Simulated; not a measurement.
# FeNiAs2, from a guessed structure to a relaxed one, part 2 of 2

This structure for FeNiAs2 is made up. Its elements were placed in a known structure type with a cell scaled to their sizes. What cell does the guess relax to, and how far off was it?

DFT, PBEsol, plane-wave PAW, files of the set soft_1, scalar-relativistic, ferromagnetic start, cell and ions relaxed at zero pressure; PAW set soft_1 (the session's first sound run).

So far: The starting structure; Relaxing cell and atoms. The relaxed cell has a = 3.536, c = 4.989 Å (conventional setting).

## (3) Electronic structure of the relaxed cell

With the geometry fixed, one more self-consistent run, with a narrower smearing and the mesh shown in its input, gives the bands, and its pressure, and its forces where symmetry allows any, show how far the geometry depends on these settings.

This step: DFT, PBEsol, plane-wave PAW, files of the set soft_1, scalar-relativistic, no spin, bands and density of states at the relaxed cell; PAW set soft_1.

File input.yaml:

```yaml
crystal:
  lattice:
    - [3.5363008262, 0.0, 0.0]
    - [-1.7681504131, 3.0625263509, 0.0]
    - [0.0, 0.0, 4.9891202959]
  atoms:
    - { symbol: As, position: [0.6666666667, 0.3333333333, 0.7407210996] }
    - { symbol: As, position: [0.3333333333, 0.6666666667, 0.2592789004] }
    - { symbol: Ni, position: [0.0, 0.0, 0.0] }
    - { symbol: Fe, position: [0.0, 0.0, 0.5] }
kpoints:
  mp_grid: { grid: [10, 10, 6] }
  band_path:
    path:
      - [[0.0, 0.0, 0.0], [0.5, 0.0, 0.0], [0.33333333, 0.33333333, 0.0], [0.0, 0.0, 0.0], [0.0, 0.0, 0.5], [0.5, 0.0, 0.5], [0.33333333, 0.33333333, 0.5], [0.0, 0.0, 0.5]]
      - [[0.5, 0.0, 0.5], [0.5, 0.0, 0.0]]
      - [[0.33333333, 0.33333333, 0.0], [0.33333333, 0.33333333, 0.5]]
    npoints: 8
scf:
  occupations: { method: fermi_dirac, width: 0.03 }
  n_extra_bands: 8
hamiltonian:
  xc: pbesol
  pseudopotentials: { kind: paw, paw: { folder: soft_1 }, xc_functional: pbe }
output:
  forces: true
  stress: true
  write_bands: true
  dos: { projected: true }
  write_density: true
  write_potential: true
  elf: true
  volumetric_format: npy
```

Run with:

```sh
> dft run input.yaml --threads 4 --pin off --max-ram 8192MiB --backend cpu --events-out ev --progress --plain --runs-dir out
```

Numbers of over 12 decimals in the logs are rounded to 6 here.

Output:

```text
[...]
Crystal: 4 atoms, lattice volume = 54.032 Å³
Basis set: ecut = 420 eV, 1043 PW (Γ), exchange–correlation on 48×48×72 points (8 copies of the dense FFT grid, shifted against one another)
Bands: 40, of which v1, the nominal top of the filled ones, is band 32 counted from 1 (31 counted from 0)
Symmetry: 12 space group operations
[...]
k-points: 72 of 600
[...]
SCF iter   1: F=—  HF=-19885.632295 eV  |F-HF|=—  |Δ(HF+E_count)|=         —  Δρ=2.38e-1  dr2=3.67e1  ethr=3.10e-3  ⟨swp⟩=5.2  Hψ=10422  notcnv=0
[...]
SCF iter  12: F=-19880.946190 eV  HF=-19880.946190 eV  |F-HF|=1.93e-8  |Δ(HF+E_count)|=   3.38e-8  Δρ=9.60e-6  dr2=2.80e-8  ethr=1.56e-10  ⟨swp⟩=6.8  Hψ=20021  notcnv=0
SCF 1 converged in 12 iterations: F = -19880.946190 eV  dr2 = 2.80e-8
[...]
NSCF: frozen V_eff on 75 k-points
SCF converged after 12 iterations
Free energy (F): -19880.946190 eV
[...]
Internal energy: -19880.937325 eV  (E = F + TS)
E sigma→0 (E₀):  -19880.941757 eV
Entropy (-TS):   -0.008866 eV (-2.216 meV/atom)
Fermi energy:    16.054057 eV
[...]
--- Forces (eV/Å), atoms counted from 1 ---
  atom   1  As    -0.00000000     0.00000000     0.01401890
  atom   2  As    -0.00000000    -0.00000000    -0.01401890
  atom   3  Ni     0.00000000    -0.00000000     0.00000000
  atom   4  Fe    -0.00000000     0.00000000     0.00000000
  max |Σ_I F_I| component: 2.31e-18 eV/Å
--- Stress (GPa, compression-positive) ---
       -0.058973       0.000000       0.000000
       -0.000000      -0.058973      -0.000000
        0.000000      -0.000000       0.191875
  P = ⅓ Tr σ = 0.0246 GPa (0.246 kbar)
--- Band table (eV; the first three rows and the last of 72) ---
  k-point 0: bands = [... 28 lower, 15.4049, 15.4049, 16.8470, 16.8470, 16.9515, 19.0195, 19.9298, 19.9298, ... 4 higher]
  k-point 1: bands = [... 28 lower, 15.2014, 15.2014, 16.6703, 17.2857, 17.2857, 18.3609, 19.8664, 19.8664, ... 4 higher]
  k-point 2: bands = [... 28 lower, 14.9286, 14.9286, 16.0438, 17.0871, 18.0563, 18.0563, 19.6740, 19.6740, ... 4 higher]
  k-point 71: bands = [... 28 lower, 14.1165, 14.9073, 15.2180, 15.3697, 15.8252, 15.9837, 20.1056, 20.2968, ... 4 higher]
```

Elapsed: 5.8 s, on 4 threads of Arm Neoverse V1, shared host; peak memory 0.47 GiB.

This step gave:

```yaml
free_energy: -19880.9462 eV
energy_at_zero_smearing: -19880.9418 eV
smearing_term_ts: 0.008866 eV
fermi_energy: 16.05 eV
pressure: 0.02464 GPa
```

bands.tsv at the labelled points (eV, zero at the Fermi level; the bands that come nearest the Fermi level along the path):

```
point  band 29  band 30  band 31  band 32  band 33  band 34  band 35  band 36
    Γ    -0.65    -0.65     0.79     0.79     0.90     2.97     3.88     3.88
    M    -1.92    -1.25    -1.14    -0.50    -0.48     0.55     2.34     4.56
    K    -1.66    -1.05    -1.05    -0.90     0.29     0.29     1.47     1.47
    Γ    -0.65    -0.65     0.79     0.79     0.90     2.97     3.88     3.88
    A    -1.25    -1.25    -0.51     0.46     2.44     2.44     3.43     3.43
    L    -1.87    -1.28    -0.64    -0.58     0.37     1.56     1.88     3.12
    H    -1.94    -1.18    -0.75    -0.75    -0.19    -0.19     4.25     4.25
    A    -1.25    -1.25    -0.51     0.46     2.44     2.44     3.43     3.43
    L    -1.87    -1.28    -0.64    -0.58     0.37     1.56     1.88     3.12
    M    -1.92    -1.25    -1.14    -0.50    -0.48     0.55     2.34     4.56
    K    -1.66    -1.05    -1.05    -0.90     0.29     0.29     1.47     1.47
    H    -1.94    -1.18    -0.75    -0.75    -0.19    -0.19     4.25     4.25
```

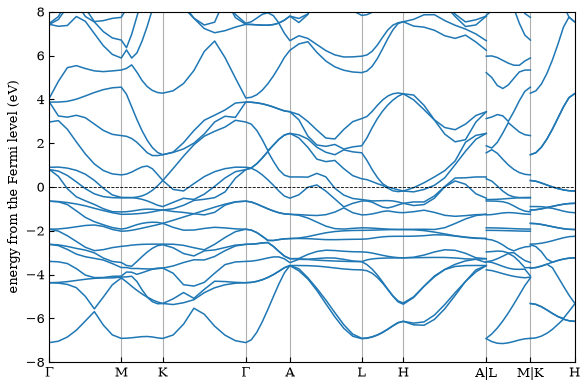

Bands along the path. 20 bands lie wholly below the window drawn.

States per cell as run, both spins, in windows of 1 eV, from dos.tsv (zero at the Fermi level):

| from | to | total |
| --- | --- | --- |
| -8 | -7 | 0.02 |
| -7 | -6 | 1.77 |
| -6 | -5 | 1.66 |
| -5 | -4 | 2.70 |
| -4 | -3 | 5.04 |
| -3 | -2 | 3.39 |
| -2 | -1 | 5.08 |
| -1 | 0 | 4.36 |
| 0 | 1 | 2.64 |
| 1 | 2 | 1.46 |
| 2 | 3 | 2.03 |
| 3 | 4 | 1.79 |
| 4 | 5 | 0.15 |
| 5 | 6 | 1.26 |

A further 40.0 states lie below the table's range.

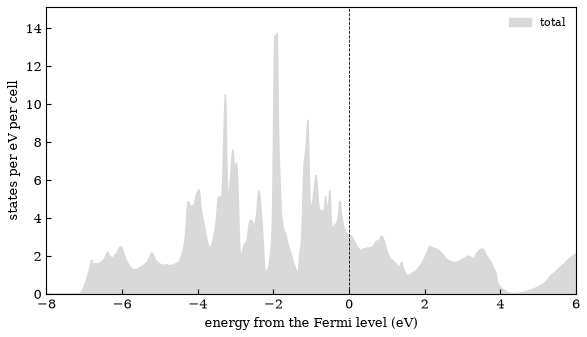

Total density of states, smoothed over about 0.04 eV.

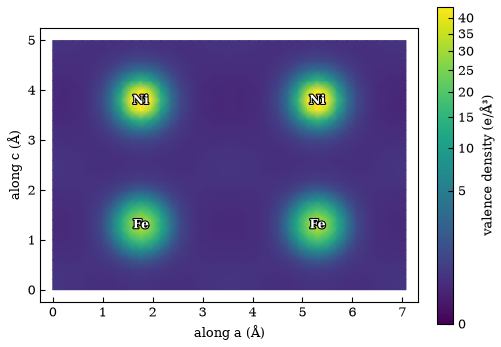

Valence density in the ac plane at fractional y = 0.000, with atoms of Ni and Fe within 0.2 Å of it. It is the smooth field of the valence electrons, not physical close to the nuclei. The map starts off the cell's origin, so that atoms lie inside it. The colour scale is stretched toward low values.

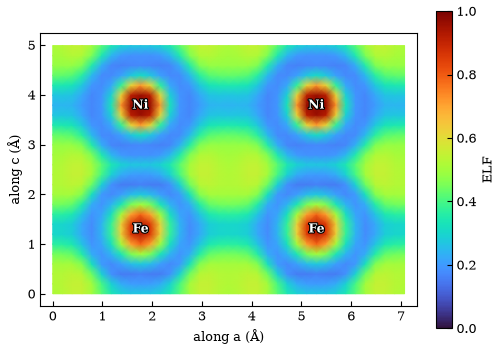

ELF in the ac plane at fractional y = 0.000, with atoms of Ni and Fe within 0.2 Å of it. It is the smooth field of the valence electrons, not physical close to the nuclei. The map starts off the cell's origin, so that atoms lie inside it.

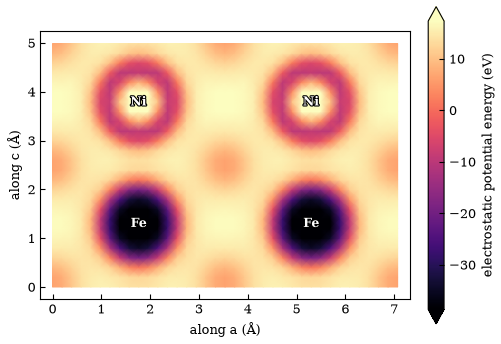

Electrostatic potential energy in the ac plane at fractional y = 0.000, with atoms of Ni and Fe within 0.2 Å of it. With pseudopotentials it is smooth inside the atoms' cores, unlike the true potential. The map starts off the cell's origin, so that atoms lie inside it.

## (4) Results

| Quantity | Value |
| --- | --- |
| space group, relaxed | P-3m1 |
| conventional cell | a = 3.536, b = 3.536, c = 4.989 Å; α = 90.0°, β = 90.0°, γ = 120.0° |
| volume per atom | 13.51 Å³ (guess 14.00) |
| total moment | 0.00 μB in the cell of 4 atoms |

FeNiAs2 relaxes to P-3m1 with a = 3.536, b = 3.536 and c = 4.989 Å. The guessed volume was 4 % too large. The space group P-3m1 was held in the relaxation, so the end point is a stationary structure within it and may be a saddle against distortions or other arrangements. The moments died out from this one start and weren't seeded again at the relaxed cell. Bands cross the Fermi level, so it is a metal or semimetal at this level. On the 10×10×6 mesh with the narrower smearing (relaxed on 8×8×6) the largest force component is 0.014 eV/Å and the largest stress component is 0.192 GPa, against the relaxation's thresholds of 0.015 eV/Å and 0.05 GPa. The cutoff wasn't tested. No dispersion term is used, so weakly bound directions may come out too long. Nothing here tests whether the compound is stable against decomposition.

[Logs are printed without paths, hosts, clocks, repeated set-up lines and the standing remarks that a program may print on its own settings, such as how far it seeks lower states.]

[Hosts, paths, dates, database ids (printed as entryN), source tags and the programs' standing remarks are cut or masked in the printed files.]
